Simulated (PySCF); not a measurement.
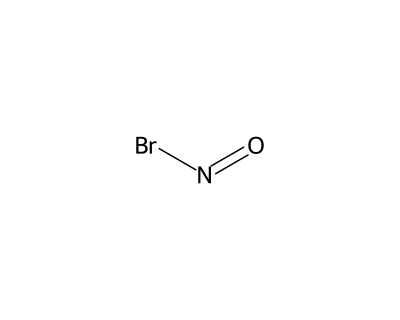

Skeletal drawing of a molecule.

> Give its SMILES.

O=NBr

> Give the formula, hydrogens included.

NBrO.

> An optimisation with GFN2-xTB gave a structure of which point group?

Cs.

The parts below concern this one geometry. Atoms keep their numbers from picture to picture. The computed structure is the end point of a GFN2-xTB optimisation. No frequency run is at hand to confirm it as a minimum.

**Polarisability**

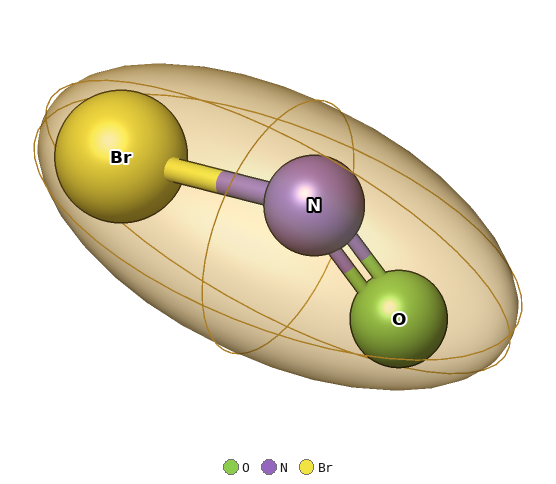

The ellipsoid shows the static dipole polarisability: its half-axes are proportional to the principal values. No frequency run is at hand to confirm it as a minimum. Method: ωB97X-D/def2-SVPD (PySCF 2.14.0).

> How large and how anisotropic is the polarisability?

Principal values 27.7, 30.2, 61.0 bohr³; mean 39.6 bohr³ (5.87 Å³); anisotropy 32.1 bohr³, so the longest axis is 2.20 times the shortest.

**Excitation**

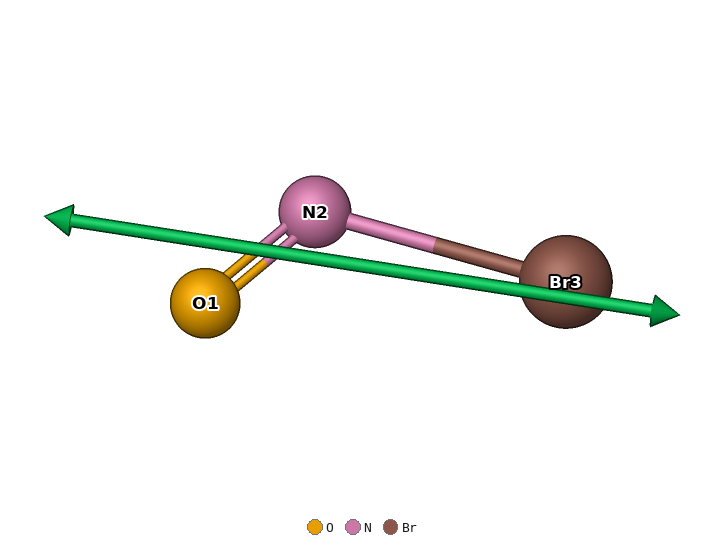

The double arrow shows the direction of the transition dipole to excited singlet state 6 (its length means nothing). No frequency run is at hand to confirm it as a minimum. Properties computed with TDDFT ωB97X-D/def2-SVPD, vertical, gas phase, core orbitals frozen in the response (PySCF 2.14.0).

> How is the transition polarised?

In the molecular plane, nearly parallel to the N2–Br3 bond.

> Give its energy, strength and character.

6.34 eV (196 nm), oscillator strength 0.47, mainly HOMO → LUMO+1 (weight 0.53); transition dipole 4.42 D.

**Core levels**

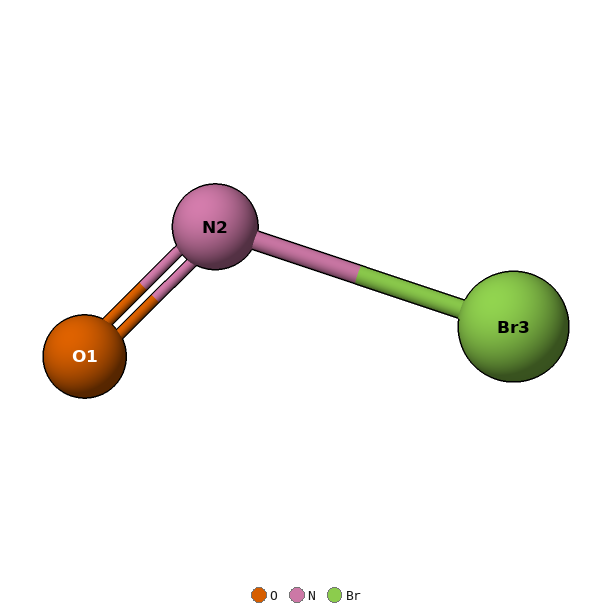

No frequency run is at hand to confirm it as a minimum. Method: delta-SCF UKS SCAN, pcX-2 on the ionised atom, pcseg-1 elsewhere, spin-free X2C (PySCF 2.14.0).

Give the core-electron binding energies (to vacuum) of O1 1s, N2 1s.

```tsv
atom	level	binding energy (eV)
O1	1s	541.7
N2	1s	410.4
```

The geometry is semi-empirical. Around Br such bond lengths and angles can be off by a tenth of an ångström or more and by several degrees, and values that hang on the shape move with them.

Time and hardware: of two timed runs behind this (inputs of 3 atoms), the shorter took 2.6 s of wall time and the longer 2.9 s, on one thread (processor not recorded). For example: TDDFT wB97X-D/def2-SVPD, 2.9 s.
